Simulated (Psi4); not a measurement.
# HF/STO-3G run of CH4O (methanol)

What is the energy change on altering one bond length of CH4O (methanol) at HF/STO-3G? 

The calculation is run with Psi4 1.11.

## (1) The structure to begin with

CH4O: 6 atoms, total charge 0, spin state singlet. SMILES: `CO`. Geometry: relaxed at PBE0-D4/def2-TZVP.

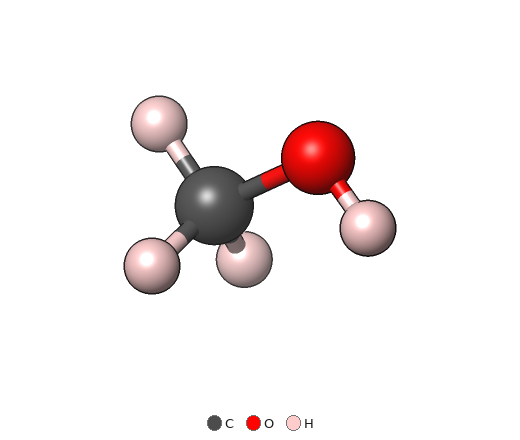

The structure, seen from a chosen angle (carbon dark grey, oxygen red, hydrogen pink).

## (2) A single-point energy at HF/STO-3G

ch4o.xyz

```xyz
6
CH4O
C     -0.088400    -0.207400    -0.275700
O     -0.165000     0.316500     1.030100
H     -0.864700    -0.968400    -0.360900
H      0.878800    -0.683600    -0.479200
H     -0.272700     0.554400    -1.043400
H      0.512100     0.988500     1.129100
```

calc.py

```python
import psi4

psi4.set_memory(1600000000)
psi4.set_num_threads(1)
psi4.set_output_file('ch4o.out', False)

with open('ch4o.xyz') as f:
    atoms = ''.join(f.readlines()[2:])
molecule = psi4.geometry('0 1\n' + atoms + 'symmetry c1')

options = {'puream': True, 'e_convergence': 1e-09, 'd_convergence': 1e-08, 'scf_type': 'pk'}
psi4.set_options(options)

result, w = psi4.energy('hf/STO-3G', molecule=molecule, return_wfn=True)
psi4.oeprop(w, 'QUADRUPOLE', 'WIBERG_LOWDIN_INDICES', 'DIPOLE')
print('E =', round(result, 9))
```

Run with:

```sh
python calc.py
```

ch4o.out:

```text
Psi4 1.11 release

   => Loading Basis Set <=

    Name: STO-3G
    Role: ORBITAL
    Keyword: BASIS

         ---------------------------------------------------------
                                   SCF
                              RHF Reference
                        1 Threads,   1525 MiB Core
         ---------------------------------------------------------

  ==> Geometry <==

    Molecular point group: c1
    Full point group: C1

    Geometry (in Angstrom), charge = 0, multiplicity = 1:

       Center              X                  Y                   Z               Mass
    ------------   -----------------  -----------------  -----------------  -----------------
         C            0.019151806968    -0.284325630626    -0.663121943016    12.000000000000
         O           -0.057448193032     0.239574369374     0.642678056984    15.994914619570
         H           -0.757148193032    -1.045325630626    -0.748321943016     1.007825032230
         H            0.986351806968    -0.760525630626    -0.866621943016     1.007825032230
         H           -0.165148193032     0.477474369374    -1.430821943016     1.007825032230
         H            0.619651806968     0.911574369374     0.741678056984     1.007825032230

  Running in c1 symmetry.

  Rotational constants: A =      4.28819  B =      0.83614  C =      0.80694 [cm^-1]
  Rotational constants: A = 128556.69517  B =  25066.72917  C =  24191.52681 [MHz]
  Nuclear repulsion =   40.458002606553038

  Charge       = 0
  Multiplicity = 1
  Electrons    = 18
  Nalpha       = 9
  Nbeta        = 9

  ==> Algorithm <==

  SCF Algorithm Type is PK.
  DIIS enabled.
  MOM disabled.
  Fractional occupation disabled.
  Guess Type is SAD.
  Energy threshold   = 1.00e-09
  Density threshold  = 1.00e-08
  Integral threshold = 1.00e-12

  ==> Primary Basis <==

  Basis Set: STO-3G
    Blend: STO-3G
    Number of shells: 10
    Number of basis functions: 14
    Number of Cartesian functions: 14
    Spherical Harmonics?: true
    Max angular momentum: 1

  ==> Integral Setup <==

  Using in-core PK algorithm.
   Calculation information:
      Number of atoms:                   6
      Number of AO shells:              10
      Number of primitives:             30
      Number of atomic orbitals:        14
      Number of basis functions:        14

      Integral cutoff                 1.00e-12
      Number of threads:                 1

  Performing in-core PK
  Using 11130 doubles for integral storage.
  We computed 1539 shell quartets total.
  Whereas there are 1540 unique shell quartets.

  ==> DiskJK: Disk-Based J/K Matrices <==

    J tasked:                  Yes
    K tasked:                  Yes
    wK tasked:                  No
    Memory [MiB]:             1144
    Schwarz Cutoff:          1E-12

  Minimum eigenvalue in the overlap matrix is 2.3173405363E-01.
  Reciprocal condition number of the overlap matrix is 1.0267217282E-01.
    Using symmetric orthogonalization.

  ==> Pre-Iterations <==

  SCF Guess: Superposition of Atomic Densities via on-the-fly atomic UHF (no occupation information).

   -------------------------
    Irrep   Nso     Nmo
   -------------------------
     A         14      14
   -------------------------
    Total      14      14
   -------------------------

  ==> Iterations <==

                        Total Energy        Delta E     RMS |[F,P]|

   @RHF iter SAD:  -111.85457379071559   -1.11855e+02   0.00000e+00
   @RHF iter   1:  -113.49717838222993   -1.64260e+00   1.85209e-02 DIIS/ADIIS
   @RHF iter   2:  -113.54424186787821   -4.70635e-02   4.38418e-03 DIIS/ADIIS
   @RHF iter   3:  -113.54661628255707   -2.37441e-03   9.30916e-04 DIIS/ADIIS
   @RHF iter   4:  -113.54679374600450   -1.77463e-04   1.12621e-04 DIIS/ADIIS
   @RHF iter   5:  -113.54679676489019   -3.01889e-06   3.37469e-05 DIIS
   @RHF iter   6:  -113.54679710530516   -3.40415e-07   4.33469e-06 DIIS
   @RHF iter   7:  -113.54679711036255   -5.05739e-09   5.63246e-07 DIIS
   @RHF iter   8:  -113.54679711042793   -6.53841e-11   1.01694e-07 DIIS
   @RHF iter   9:  -113.54679711043043   -2.50111e-12   1.00857e-08 DIIS
   @RHF iter  10:  -113.54679711043040    2.84217e-14   1.35061e-09 DIIS
  Energy and wave function converged.

  ==> Post-Iterations <==

    Orbital Energies [Eh]
    ---------------------

    Doubly Occupied:

       1A    -20.255892     2A    -11.088757     3A     -1.288614
       4A     -0.879076     5A     -0.618994     6A     -0.574358
       7A     -0.527726     8A     -0.411265     9A     -0.355787

    Virtual:

      10A      0.589424    11A      0.663917    12A      0.698426
      13A      0.725997    14A      0.763876

    Final Occupation by Irrep:
              A
    DOCC [     9 ]
    NA   [     9 ]
    NB   [     9 ]

  @RHF Final Energy:  -113.54679711043040

   => Energetics <=

    Nuclear Repulsion Energy =             40.4580026065530376
    One-Electron Energy =                -236.0086624939638682
    Two-Electron Energy =                  82.0038627769804265
    Total Energy =                       -113.5467971104304041

Computation Completed

Properties will be evaluated at   0.000000,   0.000000,   0.000000 [a0]

Properties computed using the SCF density matrix

 Multipole Moments:

 ------------------------------------------------------------------------------------
     Multipole            Electronic (a.u.)      Nuclear  (a.u.)        Total (a.u.)
 ------------------------------------------------------------------------------------

 L = 1.  Multiply by 2.5417464519 to convert [e a0] to [Debye]
 Dipole X            :         -0.2448162            0.6406786            0.3958625
 Dipole Y            :          0.5818901           -0.3895885            0.1923016
 Dipole Z            :          1.7747908           -2.1569239           -0.3821331
 Magnitude           :                                                    0.5828488

 ------------------------------------------------------------------------------------

	total time  =          1 seconds =       0.02 minutes

Properties will be evaluated at   0.000000,   0.000000,   0.000000 [a0]
OEProp: No title given, name of density matrix used for the following properties is 'SCF density'

 Multipole Moments:

 ------------------------------------------------------------------------------------
     Multipole            Electronic (a.u.)      Nuclear  (a.u.)        Total (a.u.)
 ------------------------------------------------------------------------------------

 L = 1.  Multiply by 2.5417464519 to convert [e a0] to [Debye]
 Dipole X            :         -0.2448162            0.6406786            0.3958625
 Dipole Y            :          0.5818901           -0.3895885            0.1923016
 Dipole Z            :          1.7747908           -2.1569239           -0.3821331
 Magnitude           :                                                    0.5828488

 L = 2.  Multiply by 1.3450342976 to convert [e a0^2] to [Debye ang]
 Quadrupole XX       :        -15.7947129            7.0921657           -8.7025472
 Quadrupole XY       :         -0.6480196            1.3732467            0.7252271
 Quadrupole XZ       :          0.4884810            0.1289542            0.6174352
 Quadrupole YY       :        -21.4346240           13.1210490           -8.3135751
 Quadrupole YZ       :        -13.1285594           13.5602299            0.4316705
 Quadrupole ZZ       :        -44.6682804           35.1786383           -9.4896420
 Traceless XX        :         11.5044929          -11.3717853            0.1327076
 Traceless YY        :          5.8645817           -5.3429020            0.5216797
 Traceless ZZ        :        -17.3690746           16.7146873           -0.6543873

 ------------------------------------------------------------------------------------

  Wiberg Bond Indices using Orthogonal Lowdin Orbitals:

  Irrep: 1 Size: 6 x 6

                 1                   2                   3                   4                   5

    1     0.00000000000000     1.02625915487772     0.98483664609052     0.98047916534196     0.98044910963729
    2     1.02625915487772     0.00000000000000     0.00509634239602     0.01881516562628     0.01885234480393
    3     0.98483664609052     0.00509634239602     0.00000000000000     0.00016675529344     0.00016522054070
    4     0.98047916534196     0.01881516562628     0.00016675529344     0.00000000000000     0.00002437121086
    5     0.98044910963729     0.01885234480393     0.00016522054070     0.00002437121086     0.00000000000000
    6     0.00284632943728     0.97128570666208     0.00844613671255     0.00015370159825     0.00014824141546

                 6

    1     0.00284632943728
    2     0.97128570666208
    3     0.00844613671255
    4     0.00015370159825
    5     0.00014824141546
    6     0.00000000000000

  Atomic Valences:

 #  #
 Irrep: 1
      1:    3.974870405384774
      2:    2.040308714366029
      3:    0.998711101033236
      4:    0.999639159070795
      5:    0.999639287608247
      6:    0.982880115825623
```

Standard output:

```text
E = -113.54679711
```

It took 2.1 s on 1 thread of Intel Xeon 6975P-C (Granite Rapids), shared host; peak memory 0.18 GiB.

[end of part 1 of 2]
